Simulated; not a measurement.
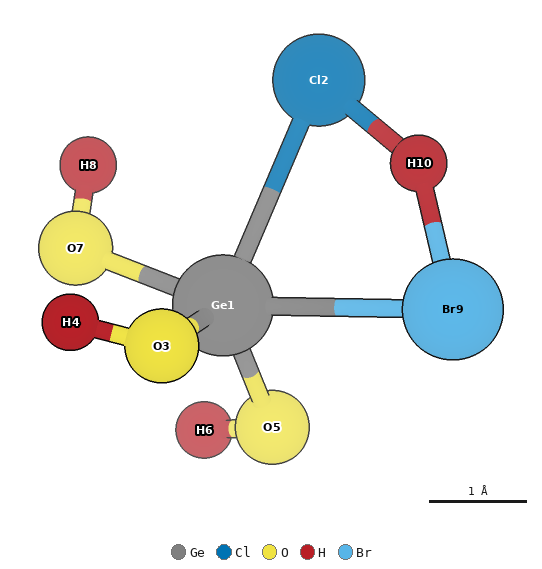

Figure 1. The starting structure (ball-and-stick view, seen at a tilt; atoms are numbered from 1 in the order of the input). Sticks mark near contacts.

## Molecular dynamics of GeH4BrClO3 (part 1 of 4)

System: GeH4BrClO3.
Method: RKS PBE/def2-SVP.

It belongs to a series of runs on one base structure; here: dynamics from the highest image of the converged band. Figures and captions count atoms from 1; the log counts them from 0 in places.

Input
```yaml
crystal:
  periodic: [false, false, false]
  atoms:
    - { symbol: Ge, position_ang: [0.201868, 0.260776, -0.015075] }
    - { symbol: Cl, position_ang: [-0.202549, -0.133457, 2.512381] }
    - { symbol: O, position_ang: [1.776543, -0.102512, -0.770142] }
    - { symbol: H, position_ang: [1.703945, -1.034615, -1.067883] }
    - { symbol: O, position_ang: [-0.941165, 1.405981, -0.76866] }
    - { symbol: H, position_ang: [-1.652527, 0.84392, -1.143856] }
    - { symbol: O, position_ang: [-0.617358, -1.326473, -0.299427] }
    - { symbol: H, position_ang: [-1.035462, -1.663006, 0.514957] }
    - { symbol: Br, position_ang: [1.319267, 2.268433, 1.184774] }
    - { symbol: H, position_ang: [0.575238, 1.180955, 2.306733] }
basis:
  gaussian: { orbitals: def2-SVP }
hamiltonian:
  xc: pbe
md:
  timestep: 0.5
  n_steps: 200
  ensemble: nve
  temperature: 300.0
  initial_velocities: maxwell_boltzmann
  seed: 5439
```

Launched with:
```bash
dft run input.yaml --threads 4 --pin off --max-ram 5120MiB --backend cpu --events-out ev --progress --plain --runs-dir out
```

What the program printed
```
Engine: dft, aarch64-unknown-linux-gnu
Functional definition: PBE
  parameter kappa = 0.804
  parameter beta = 0.06672455060314922
  exchange = pbe_x(kappa = kappa, mu = beta*pi^2/3)
  correlation = pbe_c(beta = beta)
1552 factors; their error is unknown
mean field evaluation 1: about -145225.9485 eV, gradient 9.4e1 eV
mean field evaluation 2: about -145104.4805 eV, gradient 2.4e2 eV
mean field evaluation 4: about -145239.6501 eV, gradient 2.6e1 eV
mean field evaluation 8: about -145241.0305 eV, gradient 3.3e-1 eV
mean field evaluation 16: about -145240.9210 eV, gradient 1.2e-3 eV
mean field -145240.92098724 eV, -5337.5053984490 hartree, gradient 5.7e-5 eV, S^2 0.000000; 0 other end points of the search recorded, 0 dependent functions left out
the calculation of the forces begins
reference -145240.92102118 eV, -5337.5053996963 hartree; 56, 56 occupied and 88, 88 virtual orbitals, 1552 factors
md step     0: t =     0.00 fs  T =   300.0 K  F+E_penalty+E_count = -145240.92098724 eV  E_kin = 0.310224 eV  conserved = -145240.61076324 eV  (30 SCF iters)
these checks for a lower state are left out or cut short: starts, cluster_reference, orbital_swaps, neighbouring_geometries, increment
1552 factors; their error is unknown
mean field -145240.91689650 eV, -5337.5052481171 hartree, gradient 2.1e-5 eV, S^2 0.000000; 0 other end points of the search recorded, 0 dependent functions left out
the calculation of the forces begins
reference -145240.91693045 eV, -5337.5052493648 hartree; 56, 56 occupied and 88, 88 virtual orbitals, 1552 factors
md step     1: t =     0.50 fs  T =   296.1 K  F+E_penalty+E_count = -145240.91689650 eV  E_kin = 0.306207 eV  conserved = -145240.61068994 eV  (30 SCF iters)
[... from here on the SCF iterations and repeated set-up lines of each step are left out, up to the last step ...]
md step     2: t =     1.00 fs  T =   285.6 K  F+E_penalty+E_count = -145240.90579292 eV  E_kin = 0.295343 eV  conserved = -145240.61045028 eV  (29 SCF iters)
md step     3: t =     1.50 fs  T =   272.0 K  F+E_penalty+E_count = -145240.89147110 eV  E_kin = 0.281318 eV  conserved = -145240.61015312 eV  (29 SCF iters)
md step     4: t =     2.00 fs  T =   259.8 K  F+E_penalty+E_count = -145240.87856443 eV  E_kin = 0.268609 eV  conserved = -145240.60995537 eV  (29 SCF iters)
md step     5: t =     2.50 fs  T =   251.6 K  F+E_penalty+E_count = -145240.87015388 eV  E_kin = 0.260190 eV  conserved = -145240.60996431 eV  (29 SCF iters)
md step     6: t =     3.00 fs  T =   247.5 K  F+E_penalty+E_count = -145240.86614781 eV  E_kin = 0.255985 eV  conserved = -145240.61016275 eV  (29 SCF iters)
md step     7: t =     3.50 fs  T =   244.8 K  F+E_penalty+E_count = -145240.86353533 eV  E_kin = 0.253113 eV  conserved = -145240.61042263 eV  (28 SCF iters)
md step     8: t =     4.00 fs  T =   239.5 K  F+E_penalty+E_count = -145240.85828006 eV  E_kin = 0.247677 eV  conserved = -145240.61060356 eV  (30 SCF iters)
md step     9: t =     4.50 fs  T =   229.1 K  F+E_penalty+E_count = -145240.84749422 eV  E_kin = 0.236867 eV  conserved = -145240.61062681 eV  (30 SCF iters)
md step    10: t =     5.00 fs  T =   212.9 K  F+E_penalty+E_count = -145240.83069992 eV  E_kin = 0.220204 eV  conserved = -145240.61049596 eV  (30 SCF iters)
md step    11: t =     5.50 fs  T =   193.0 K  F+E_penalty+E_count = -145240.80983246 eV  E_kin = 0.199561 eV  conserved = -145240.61027101 eV  (30 SCF iters)
md step    12: t =     6.00 fs  T =   172.4 K  F+E_penalty+E_count = -145240.78833129 eV  E_kin = 0.178295 eV  conserved = -145240.61003642 eV  (30 SCF iters)
md step    13: t =     6.50 fs  T =   154.7 K  F+E_penalty+E_count = -145240.76981254 eV  E_kin = 0.159937 eV  conserved = -145240.60987556 eV  (30 SCF iters)
md step    14: t =     7.00 fs  T =   142.1 K  F+E_penalty+E_count = -145240.75674448 eV  E_kin = 0.146897 eV  conserved = -145240.60984795 eV  (30 SCF iters)
md step    15: t =     7.50 fs  T =   135.0 K  F+E_penalty+E_count = -145240.74951557 eV  E_kin = 0.139549 eV  conserved = -145240.60996626 eV  (30 SCF iters)
md step    16: t =     8.00 fs  T =   131.6 K  F+E_penalty+E_count = -145240.74625809 eV  E_kin = 0.136074 eV  conserved = -145240.61018374 eV  (30 SCF iters)
md step    17: t =     8.50 fs  T =   128.8 K  F+E_penalty+E_count = -145240.74359935 eV  E_kin = 0.133193 eV  conserved = -145240.61040635 eV  (30 SCF iters)
md step    18: t =     9.00 fs  T =   123.4 K  F+E_penalty+E_count = -145240.73814441 eV  E_kin = 0.127618 eV  conserved = -145240.61052632 eV  (30 SCF iters)
md step    19: t =     9.50 fs  T =   113.8 K  F+E_penalty+E_count = -145240.72814249 eV  E_kin = 0.117672 eV  conserved = -145240.61047021 eV  (30 SCF iters)
md step    20: t =    10.00 fs  T =   100.9 K  F+E_penalty+E_count = -145240.71458794 eV  E_kin = 0.104344 eV  conserved = -145240.61024433 eV  (31 SCF iters)
md step    21: t =    10.50 fs  T =    88.1 K  F+E_penalty+E_count = -145240.70106552 eV  E_kin = 0.091113 eV  conserved = -145240.60995259 eV  (30 SCF iters)
md step    22: t =    11.00 fs  T =    79.6 K  F+E_penalty+E_count = -145240.69211404 eV  E_kin = 0.082359 eV  conserved = -145240.60975467 eV  (30 SCF iters)
md step    23: t =    11.50 fs  T =    78.4 K  F+E_penalty+E_count = -145240.69079284 eV  E_kin = 0.081026 eV  conserved = -145240.60976704 eV  (30 SCF iters)
md step    24: t =    12.00 fs  T =    84.1 K  F+E_penalty+E_count = -145240.69693097 eV  E_kin = 0.086952 eV  conserved = -145240.60997930 eV  (30 SCF iters)
md step    25: t =    12.50 fs  T =    93.8 K  F+E_penalty+E_count = -145240.70727487 eV  E_kin = 0.097010 eV  conserved = -145240.61026521 eV  (30 SCF iters)
md step    26: t =    13.00 fs  T =   103.4 K  F+E_penalty+E_count = -145240.71737796 eV  E_kin = 0.106902 eV  conserved = -145240.61047624 eV  (30 SCF iters)
md step    27: t =    13.50 fs  T =   109.6 K  F+E_penalty+E_count = -145240.72387762 eV  E_kin = 0.113351 eV  conserved = -145240.61052683 eV  (30 SCF iters)
md step    28: t =    14.00 fs  T =   111.6 K  F+E_penalty+E_count = -145240.72586023 eV  E_kin = 0.115441 eV  conserved = -145240.61041903 eV  (29 SCF iters)
md step    29: t =    14.50 fs  T =   110.9 K  F+E_penalty+E_count = -145240.72490519 eV  E_kin = 0.114692 eV  conserved = -145240.61021368 eV  (30 SCF iters)
md step    30: t =    15.00 fs  T =   110.4 K  F+E_penalty+E_count = -145240.72415754 eV  E_kin = 0.114159 eV  conserved = -145240.60999820 eV  (30 SCF iters)
md step    31: t =    15.50 fs  T =   113.2 K  F+E_penalty+E_count = -145240.72695258 eV  E_kin = 0.117095 eV  conserved = -145240.60985761 eV  (30 SCF iters)
md step    32: t =    16.00 fs  T =   121.5 K  F+E_penalty+E_count = -145240.73546108 eV  E_kin = 0.125611 eV  conserved = -145240.60985016 eV  (29 SCF iters)
md step    33: t =    16.50 fs  T =   135.2 K  F+E_penalty+E_count = -145240.74976542 eV  E_kin = 0.139779 eV  conserved = -145240.60998677 eV  (29 SCF iters)
md step    34: t =    17.00 fs  T =   152.3 K  F+E_penalty+E_count = -145240.76770501 eV  E_kin = 0.157484 eV  conserved = -145240.61022110 eV  (30 SCF iters)
md step    35: t =    17.50 fs  T =   169.4 K  F+E_penalty+E_count = -145240.78561824 eV  E_kin = 0.175155 eV  conserved = -145240.61046353 eV  (29 SCF iters)
md step    36: t =    18.00 fs  T =   182.9 K  F+E_penalty+E_count = -145240.79975929 eV  E_kin = 0.189147 eV  conserved = -145240.61061257 eV  (30 SCF iters)
md step    37: t =    18.50 fs  T =   190.8 K  F+E_penalty+E_count = -145240.80788164 eV  E_kin = 0.197285 eV  conserved = -145240.61059673 eV  (30 SCF iters)
md step    38: t =    19.00 fs  T =   193.3 K  F+E_penalty+E_count = -145240.81033035 eV  E_kin = 0.199915 eV  conserved = -145240.61041485 eV  (30 SCF iters)
md step    39: t =    19.50 fs  T =   193.3 K  F+E_penalty+E_count = -145240.81002120 eV  E_kin = 0.199868 eV  conserved = -145240.61015355 eV  (30 SCF iters)
md step    40: t =    20.00 fs  T =   194.5 K  F+E_penalty+E_count = -145240.81105262 eV  E_kin = 0.201092 eV  conserved = -145240.60996031 eV  (30 SCF iters)
md step    41: t =    20.50 fs  T =   199.7 K  F+E_penalty+E_count = -145240.81645621 eV  E_kin = 0.206502 eV  conserved = -145240.60995444 eV  (31 SCF iters)
md step    42: t =    21.00 fs  T =   209.1 K  F+E_penalty+E_count = -145240.82640021 eV  E_kin = 0.216258 eV  conserved = -145240.61014268 eV  (30 SCF iters)
md step    43: t =    21.50 fs  T =   220.1 K  F+E_penalty+E_count = -145240.83806762 eV  E_kin = 0.227649 eV  conserved = -145240.61041869 eV  (30 SCF iters)
md step    44: t =    22.00 fs  T =   228.8 K  F+E_penalty+E_count = -145240.84724689 eV  E_kin = 0.236607 eV  conserved = -145240.61064014 eV  (30 SCF iters)
md step    45: t =    22.50 fs  T =   231.9 K  F+E_penalty+E_count = -145240.85049245 eV  E_kin = 0.239777 eV  conserved = -145240.61071560 eV  (30 SCF iters)
md step    46: t =    23.00 fs  T =   228.2 K  F+E_penalty+E_count = -145240.84657201 eV  E_kin = 0.235938 eV  conserved = -145240.61063391 eV  (30 SCF iters)
md step    47: t =    23.50 fs  T =   218.8 K  F+E_penalty+E_count = -145240.83669813 eV  E_kin = 0.226253 eV  conserved = -145240.61044541 eV  (30 SCF iters)
md step    48: t =    24.00 fs  T =   206.5 K  F+E_penalty+E_count = -145240.82377742 eV  E_kin = 0.213548 eV  conserved = -145240.61022941 eV  (30 SCF iters)
md step    49: t =    24.50 fs  T =   194.5 K  F+E_penalty+E_count = -145240.81116593 eV  E_kin = 0.201098 eV  conserved = -145240.61006753 eV  (30 SCF iters)
md step    50: t =    25.00 fs  T =   185.0 K  F+E_penalty+E_count = -145240.80137522 eV  E_kin = 0.191355 eV  conserved = -145240.61001998 eV  (30 SCF iters)
md step    51: t =    25.50 fs  T =   178.9 K  F+E_penalty+E_count = -145240.79512061 eV  E_kin = 0.185015 eV  conserved = -145240.61010525 eV  (30 SCF iters)
md step    52: t =    26.00 fs  T =   174.8 K  F+E_penalty+E_count = -145240.79104137 eV  E_kin = 0.180752 eV  conserved = -145240.61028938 eV  (30 SCF iters)
md step    53: t =    26.50 fs  T =   170.0 K  F+E_penalty+E_count = -145240.78624809 eV  E_kin = 0.175753 eV  conserved = -145240.61049518 eV  (30 SCF iters)
md step    54: t =    27.00 fs  T =   161.4 K  F+E_penalty+E_count = -145240.77755250 eV  E_kin = 0.166925 eV  conserved = -145240.61062758 eV  (30 SCF iters)
md step    55: t =    27.50 fs  T =   147.3 K  F+E_penalty+E_count = -145240.76296324 eV  E_kin = 0.152354 eV  conserved = -145240.61060935 eV  (30 SCF iters)
md step    56: t =    28.00 fs  T =   128.1 K  F+E_penalty+E_count = -145240.74287010 eV  E_kin = 0.132450 eV  conserved = -145240.61041993 eV  (30 SCF iters)
md step    57: t =    28.50 fs  T =   106.6 K  F+E_penalty+E_count = -145240.72031322 eV  E_kin = 0.110190 eV  conserved = -145240.61012299 eV  (30 SCF iters)
md step    58: t =    29.00 fs  T =    87.1 K  F+E_penalty+E_count = -145240.69995057 eV  E_kin = 0.090097 eV  conserved = -145240.60985345 eV  (31 SCF iters)
md step    59: t =    29.50 fs  T =    73.7 K  F+E_penalty+E_count = -145240.68597104 eV  E_kin = 0.076224 eV  conserved = -145240.60974705 eV  (31 SCF iters)
md step    60: t =    30.00 fs  T =    67.9 K  F+E_penalty+E_count = -145240.68003592 eV  E_kin = 0.070185 eV  conserved = -145240.60985059 eV  (31 SCF iters)
md step    61: t =    30.50 fs  T =    68.2 K  F+E_penalty+E_count = -145240.68057630 eV  E_kin = 0.070487 eV  conserved = -145240.61008898 eV  (31 SCF iters)
md step    62: t =    31.00 fs  T =    71.2 K  F+E_penalty+E_count = -145240.68391164 eV  E_kin = 0.073589 eV  conserved = -145240.61032303 eV  (31 SCF iters)
md step    63: t =    31.50 fs  T =    73.4 K  F+E_penalty+E_count = -145240.68635590 eV  E_kin = 0.075915 eV  conserved = -145240.61044058 eV  (31 SCF iters)
md step    64: t =    32.00 fs  T =    73.1 K  F+E_penalty+E_count = -145240.68597556 eV  E_kin = 0.075571 eV  conserved = -145240.61040467 eV  (31 SCF iters)
md step    65: t =    32.50 fs  T =    70.6 K  F+E_penalty+E_count = -145240.68322047 eV  E_kin = 0.072972 eV  conserved = -145240.61024826 eV  (31 SCF iters)
md step    66: t =    33.00 fs  T =    68.1 K  F+E_penalty+E_count = -145240.68045282 eV  E_kin = 0.070408 eV  conserved = -145240.61004484 eV  (30 SCF iters)
md step    67: t =    33.50 fs  T =    68.6 K  F+E_penalty+E_count = -145240.68080812 eV  E_kin = 0.070930 eV  conserved = -145240.60987824 eV  (31 SCF iters)
md step    68: t =    34.00 fs  T =    74.5 K  F+E_penalty+E_count = -145240.68686272 eV  E_kin = 0.077044 eV  conserved = -145240.60981849 eV  (31 SCF iters)
md step    69: t =    34.50 fs  T =    86.7 K  F+E_penalty+E_count = -145240.69952378 eV  E_kin = 0.089625 eV  conserved = -145240.60989885 eV  (30 SCF iters)
md step    70: t =    35.00 fs  T =   103.9 K  F+E_penalty+E_count = -145240.71751275 eV  E_kin = 0.107412 eV  conserved = -145240.61010041 eV  (30 SCF iters)
md step    71: t =    35.50 fs  T =   123.1 K  F+E_penalty+E_count = -145240.73766909 eV  E_kin = 0.127313 eV  conserved = -145240.61035643 eV  (31 SCF iters)
md step    72: t =    36.00 fs  T =   140.7 K  F+E_penalty+E_count = -145240.75601651 eV  E_kin = 0.145445 eV  conserved = -145240.61057201 eV  (30 SCF iters)
md step    73: t =    36.50 fs  T =   153.4 K  F+E_penalty+E_count = -145240.76925421 eV  E_kin = 0.158596 eV  conserved = -145240.61065793 eV  (30 SCF iters)
md step    74: t =    37.00 fs  T =   160.1 K  F+E_penalty+E_count = -145240.77613821 eV  E_kin = 0.165569 eV  conserved = -145240.61056920 eV  (30 SCF iters)
md step    75: t =    37.50 fs  T =   162.3 K  F+E_penalty+E_count = -145240.77814415 eV  E_kin = 0.167805 eV  conserved = -145240.61033866 eV  (30 SCF iters)
md step    76: t =    38.00 fs  T =   163.3 K  F+E_penalty+E_count = -145240.77890520 eV  E_kin = 0.168823 eV  conserved = -145240.61008215 eV  (30 SCF iters)
md step    77: t =    38.50 fs  T =   166.8 K  F+E_penalty+E_count = -145240.78240336 eV  E_kin = 0.172457 eV  conserved = -145240.60994590 eV  (30 SCF iters)
md step    78: t =    39.00 fs  T =   174.8 K  F+E_penalty+E_count = -145240.79075065 eV  E_kin = 0.180738 eV  conserved = -145240.61001217 eV  (30 SCF iters)
md step    79: t =    39.50 fs  T =   186.4 K  F+E_penalty+E_count = -145240.80295529 eV  E_kin = 0.192717 eV  conserved = -145240.61023860 eV  (30 SCF iters)
md step    80: t =    40.00 fs  T =   198.3 K  F+E_penalty+E_count = -145240.81553975 eV  E_kin = 0.205047 eV  conserved = -145240.61049320 eV  (30 SCF iters)
md step    81: t =    40.50 fs  T =   206.8 K  F+E_penalty+E_count = -145240.82452766 eV  E_kin = 0.213882 eV  conserved = -145240.61064545 eV  (30 SCF iters)
md step    82: t =    41.00 fs  T =   209.7 K  F+E_penalty+E_count = -145240.82745655 eV  E_kin = 0.216822 eV  conserved = -145240.61063500 eV  (30 SCF iters)
md step    83: t =    41.50 fs  T =   206.8 K  F+E_penalty+E_count = -145240.82435932 eV  E_kin = 0.213878 eV  conserved = -145240.61048123 eV  (31 SCF iters)
md step    84: t =    42.00 fs  T =   200.4 K  F+E_penalty+E_count = -145240.81751480 eV  E_kin = 0.207260 eV  conserved = -145240.61025501 eV  (30 SCF iters)
md step    85: t =    42.50 fs  T =   193.7 K  F+E_penalty+E_count = -145240.81035628 eV  E_kin = 0.200309 eV  conserved = -145240.61004759 eV  (30 SCF iters)
md step    86: t =    43.00 fs  T =   189.7 K  F+E_penalty+E_count = -145240.80605273 eV  E_kin = 0.196115 eV  conserved = -145240.60993814 eV  (30 SCF iters)
md step    87: t =    43.50 fs  T =   189.8 K  F+E_penalty+E_count = -145240.80625394 eV  E_kin = 0.196284 eV  conserved = -145240.60997038 eV  (29 SCF iters)
md step    88: t =    44.00 fs  T =   193.7 K  F+E_penalty+E_count = -145240.81040856 eV  E_kin = 0.200273 eV  conserved = -145240.61013564 eV  (30 SCF iters)
md step    89: t =    44.50 fs  T =   198.8 K  F+E_penalty+E_count = -145240.81592107 eV  E_kin = 0.205549 eV  conserved = -145240.61037233 eV  (30 SCF iters)
md step    90: t =    45.00 fs  T =   201.7 K  F+E_penalty+E_count = -145240.81913198 eV  E_kin = 0.208545 eV  conserved = -145240.61058725 eV  (30 SCF iters)
md step    91: t =    45.50 fs  T =   199.3 K  F+E_penalty+E_count = -145240.81679346 eV  E_kin = 0.206108 eV  conserved = -145240.61068546 eV  (30 SCF iters)
md step    92: t =    46.00 fs  T =   190.4 K  F+E_penalty+E_count = -145240.80753589 eV  E_kin = 0.196926 eV  conserved = -145240.61061006 eV  (30 SCF iters)
md step    93: t =    46.50 fs  T =   176.3 K  F+E_penalty+E_count = -145240.79272148 eV  E_kin = 0.182346 eV  conserved = -145240.61037582 eV  (30 SCF iters)
md step    94: t =    47.00 fs  T =   160.6 K  F+E_penalty+E_count = -145240.77614531 eV  E_kin = 0.166060 eV  conserved = -145240.61008507 eV  (30 SCF iters)
md step    95: t =    47.50 fs  T =   147.5 K  F+E_penalty+E_count = -145240.76241446 eV  E_kin = 0.152528 eV  conserved = -145240.60988659 eV  (30 SCF iters)
md step    96: t =    48.00 fs  T =   140.0 K  F+E_penalty+E_count = -145240.75467107 eV  E_kin = 0.144787 eV  conserved = -145240.60988369 eV  (30 SCF iters)
md step    97: t =    48.50 fs  T =   138.3 K  F+E_penalty+E_count = -145240.75303549 eV  E_kin = 0.142976 eV  conserved = -145240.61005931 eV  (30 SCF iters)
md step    98: t =    49.00 fs  T =   139.8 K  F+E_penalty+E_count = -145240.75484646 eV  E_kin = 0.144553 eV  conserved = -145240.61029356 eV  (30 SCF iters)
md step    99: t =    49.50 fs  T =   141.2 K  F+E_penalty+E_count = -145240.75645988 eV  E_kin = 0.146007 eV  conserved = -145240.61045263 eV  (30 SCF iters)
md step   100: t =    50.00 fs  T =   140.1 K  F+E_penalty+E_count = -145240.75530576 eV  E_kin = 0.144839 eV  conserved = -145240.61046708 eV  (30 SCF iters)
md step   101: t =    50.50 fs  T =   136.0 K  F+E_penalty+E_count = -145240.75101762 eV  E_kin = 0.140669 eV  conserved = -145240.61034820 eV  (30 SCF iters)
md step   102: t =    51.00 fs  T =   130.7 K  F+E_penalty+E_count = -145240.74532217 eV  E_kin = 0.135161 eV  conserved = -145240.61016089 eV  (28 SCF iters)
md step   103: t =    51.50 fs  T =   126.7 K  F+E_penalty+E_count = -145240.74105728 eV  E_kin = 0.131069 eV  conserved = -145240.60998877 eV  (29 SCF iters)
md step   104: t =    52.00 fs  T =   126.6 K  F+E_penalty+E_count = -145240.74086163 eV  E_kin = 0.130957 eV  conserved = -145240.60990504 eV  (31 SCF iters)
md step   105: t =    52.50 fs  T =   131.6 K  F+E_penalty+E_count = -145240.74601091 eV  E_kin = 0.136060 eV  conserved = -145240.60995051 eV  (28 SCF iters)
```

Timing: a run of the PBE/def2-SVP dynamics calculation behind this (10 atoms in its input) took 5.9 min on 4 threads of Arm Neoverse V2, with a peak memory of 0.24 GiB. The host was shared, so the time is rough. The program was a development build.
